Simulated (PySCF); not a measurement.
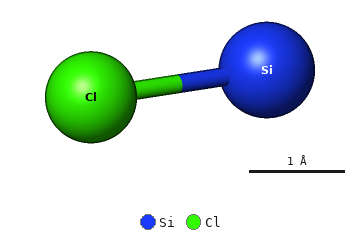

Figure 1. The input geometry (ball-and-stick view, seen at a tilt). Bond lengths as drawn: Cl–Si 2.10 Å.

**Run report: SiCl, frequency calculation**

SiCl, multiplicity 2, computed with UKS-based PBE, Si def2-SVP, Cl def2-SVP; non-relativistic Hamiltonian; density fitting (PySCF 2.14.0).

## Input
```python
from pyscf import gto, scf, dft
mol = gto.M(atom='''
Si     0.000000     0.000000    -1.167408
Cl     0.000000    -0.000000     0.933988''',
    basis={'Si': 'def2-SVP', 'Cl': 'def2-SVP'},
    charge=0, spin=1)
mf = dft.UKS(mol, xc='PBE')
mf.grids.atom_grid = (75, 302)
aux = {'Si': 'def2-universal-JKFIT', 'Cl': 'def2-universal-JKFIT'}
mf = mf.density_fit(auxbasis=aux)
mf.conv_tol = 1e-09
mf.diis_space = 10
mf.max_cycle = 60
mf.verbose = 4
mf.kernel()
```

The script is an equivalent of the set-up of the self-consistent field. The run itself was carried out by a driver, which started from the orbitals of the step before it where there was one and computed the further properties.

Launch command:
```bash
OMP_NUM_THREADS=2 python axn.py task.json out
```

## What the program printed
```
init E= -749.087758030466
  alpha nocc = 16  HOMO = -0.148076165352136  LUMO = -0.093353775417615
  beta  nocc = 15  HOMO = -0.280008966063035  LUMO = -0.128571939409603
  HOMO = -0.148076165352  LUMO = -0.12857193941  gap/eV = 0.53074
cycle= 1 E= -749.08775803049  delta_E= -2.41e-11  |g|= 1.99e-06  |ddm|= 3.73e-05
  alpha nocc = 16  HOMO = -0.148076321658982  LUMO = -0.0933539305318443
  beta  nocc = 15  HOMO = -0.280009089012508  LUMO = -0.128572095358149
  HOMO = -0.148076321659  LUMO = -0.128572095358  gap/eV = 0.53074
Extra cycle  E= -749.087758030514  delta_E= -2.41e-11  |g|= 1.99e-06  |ddm|= 3.68e-05
converged SCF energy = -749.087758030514  <S^2> = 0.7536664  2S+1 = 2.003663
```

## Summary

| quantity | value |
| --- | --- |
| outcome | converged |
| total energy | −749.087758 hartree |
| ⟨S²⟩ | 0.754 |
| zero-point energy | 0.001189 hartree |
| dipole moment | 0.70 D |
| wavenumbers, lowest and highest | 522 cm⁻¹ |
| hardware | 2 threads of Arm Neoverse V1, 24 GiB of memory available, shared host |
| wall time | 3.8 s (CPU time 5.9 s) |
| peak memory | 0.4 GiB |

## Remarks

Checks after the run noted: the SCF density has lower symmetry than the nuclear frame.
